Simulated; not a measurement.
## Single-point calculation of CO

The run: single-point calculation of CO. Method and program: B3LYP/def2-SVP, RKS.

The geometry was optimised with r2SCAN/def2-SVP.

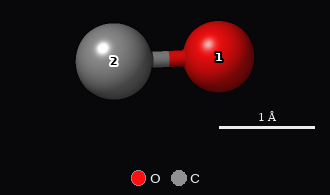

Fig. 1: The input geometry (ball-and-stick view, seen at a tilt; atoms are numbered from 1 in the order of the input). Bond lengths as drawn: C–O 1.13 Å.

Key numbers:

| quantity | value |
| --- | --- |
| outcome | converged |
| total energy | −113.225003 hartree |
| basis functions | 28 |
| SCF solution under orbital rotations | stable |
| hardware | 1 thread of Arm Neoverse V2, 24 GiB of memory available, shared host |
| peak memory | 0.082 GiB |

Input:
```yaml
crystal:
  periodic: [false, false, false]
  atoms:
    - {symbol: O, position_ang: [-0.700088, -2.611456, -0.693658]}
    - {symbol: C, position_ang: [-0.691912, -1.501144, -0.470642]}
basis:
  gaussian: {orbitals: def2-SVP}
hamiltonian: {xc: {name: B3LYP}}
```

Command:
```bash
dft run run.yaml --threads 1 --pin off --max-ram 3480MiB --events-out events.jsonl --progress --plain --runs-dir runs
```

Output:
```
Functional definition: B3LYP
  name "B3LYP"
  parameter a0 = 0.2
  parameter ax = 0.72
  parameter ac = 0.81
  exchange = (1 - a0 - ax)*slater_x + ax*b88_x + a0*exact_x
  correlation = (1 - ac)*vwn_rpa_c + ac*lyp_c
274 factors; integrals over basis functions are off by at most 1.0e-3 eV
mean field evaluation 1: about -3079.6080 eV, gradient 2.9e1 eV
mean field evaluation 2: about -3074.9317 eV, gradient 5.9e1 eV
mean field evaluation 4: about -3081.0068 eV, gradient 4.7e-1 eV
mean field evaluation 8: about -3081.0092 eV, gradient 1.1e-2 eV
mean field -3081.00916982 eV, -113.2249986077 hartree, gradient 7.5e-6 eV, S^2 0.000000; 0 other end points of the search recorded, 0 dependent functions left out
reference -3081.00927654 eV, -113.2250025296 hartree; 7, 7 occupied and 21, 21 virtual orbitals, 274 factors
Total energy: -3081.00927654 eV, -113.2250025296 hartree
```

The run behind this (2 atoms in its input) took 0.22 s on one thread of Arm Neoverse V2. The machine was shared, and the program was a development build.
